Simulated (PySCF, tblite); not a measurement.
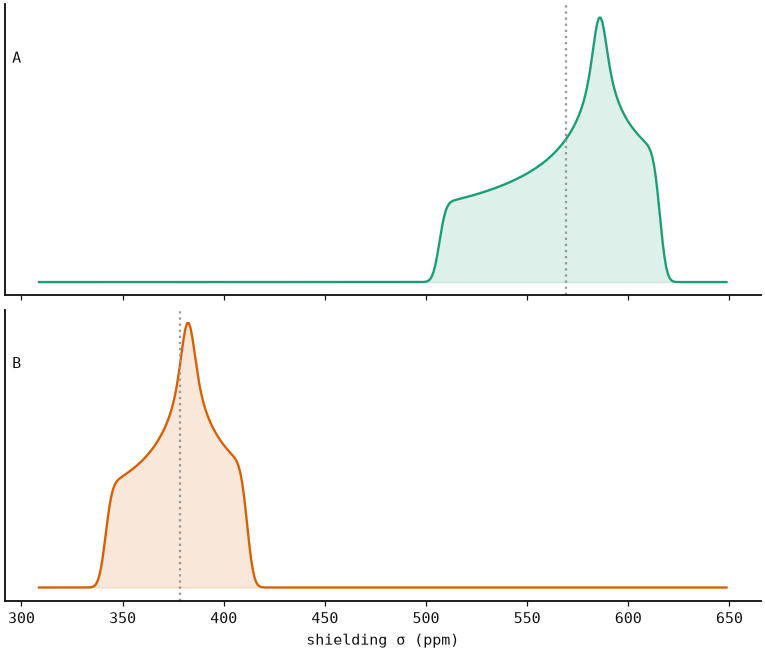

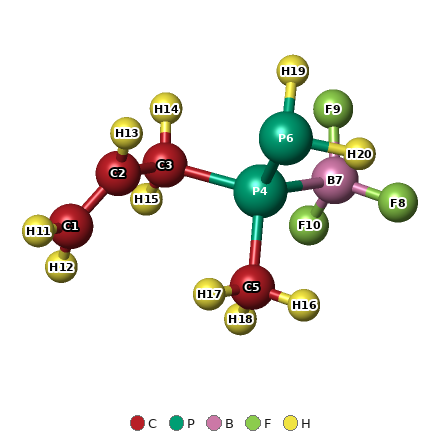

Static powder patterns (³¹P) from GIAO shielding tensors of C₄H₁₀BF₃P₂, SMILES C=CC[P@+](C)(P)[B-](F)(F)F, PBE0/pcSseg-1 with PySCF, at a GFN2-xTB geometry (a minimum by its frequencies); absolute shielding, one fixed geometry of the isolated molecule without any motion, no dipolar terms. The dotted line is the isotropic value; skew is 3(σiso − σ22)/span.

The panels belong to P4 and P6. Which is which?

panel A: P6, σ11, σ22, σ33 = 507, 586, 616 ppm, isotropic 569, span 109 ppm, skew −0.45; panel B: P4, σ11, σ22, σ33 = 342, 382, 412 ppm, isotropic 379, span 70 ppm, skew −0.16.

Caveats: the tight-binding geometry is rougher than a DFT one and adds to the error; one conformer of a flexible molecule.

Wall times with 20 atoms in the input: PBE0/pcSseg-1 NMR shielding in PySCF, 53 s, on one thread of Arm Neoverse V1. Time covers all that its run computed. The hosts were shared, so the times are rough.
